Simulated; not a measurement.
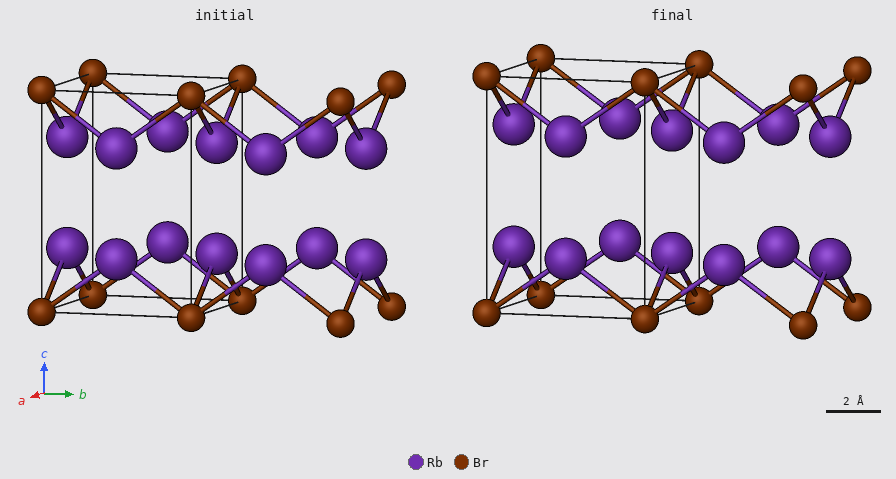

The structure of solid Rb4Br (a generated structure, set up in P4/mmm) before (left) and after (right) a relaxation, at one scale.

The picture is a ball-and-stick view of the cell of the calculation, repeated 1 × 2 × 1 with one cell outlined, seen slightly off an axis.

Level of theory: DFT PBE, scalar-relativistic, plane waves, PAW.

Input file:
```yaml
crystal:
  lattice:
    - [5.91306824, 0.0, 0.0]
    - [0.0, 5.91306824, 0.0]
    - [0.0, 0.0, 8.3623413]
  atoms:
    - { symbol: Rb, position: [0.5, 0.0, 0.25] }
    - { symbol: Rb, position: [0.0, 0.5, 0.75] }
    - { symbol: Rb, position: [0.5, 0.0, 0.75] }
    - { symbol: Rb, position: [0.0, 0.5, 0.25] }
    - { symbol: Br, position: [0.0, 0.0, 0.0] }
basis:
  ecutwfc: 420
kpoints:
  mp_grid: { grid: [6, 6, 6] }
hamiltonian:
  xc: pbe
scf:
  occupations: { method: gaussian, width: 0.1 }
output:
  forces: true
  stress: true
  eigenvalues: true
  write_density: true
  write_potential: true
  elf: true
  volumetric_format: npy
relax:
  adjacent_minimum: "off"
  f_tol: 0.01
  max_steps: 80
  cell: { stress_tol: 0.05 }
```

Command:
```bash
dft run input.yaml --threads 1 --pin off --max-ram 2048MiB --backend cpu --events-out ev --progress --plain --runs-dir out
```

**What changed between the two?**

Over 4 accepted moves (5 points after the start) the energy falls by 31.8 meV per atom. Largest force component: 0.029 eV/Å at the start, 0.0013 eV/Å at the end. The pressure goes from 1.01 to 0.00 GPa. At 1 point the geometry stayed and the basis and grid were re-selected for the new cell (energy shift of 0.1 meV per atom at most each time). The largest moves relative to the cell, 0.075 Å, are those of Rb1, Rb2, Rb3 and Rb4. Rb2 goes along +c. Br stays in place. The volume changes by +19.6 %, with a = b 5.913 → 6.262 Å (+5.9 %), c 8.362 → 8.920 Å (+6.7 %). Near-neighbour distances that change, for instance: Rb1–Br5 3.621 → 3.801 Å. The space group stays P4/mmm (No. 123).

Run time: the PBE cell relaxation behind this (5 atoms in its input) took 1.8 min on one thread of Arm Neoverse V2, with a peak memory of 0.62 GiB. The host was shared, and the program was a development build.
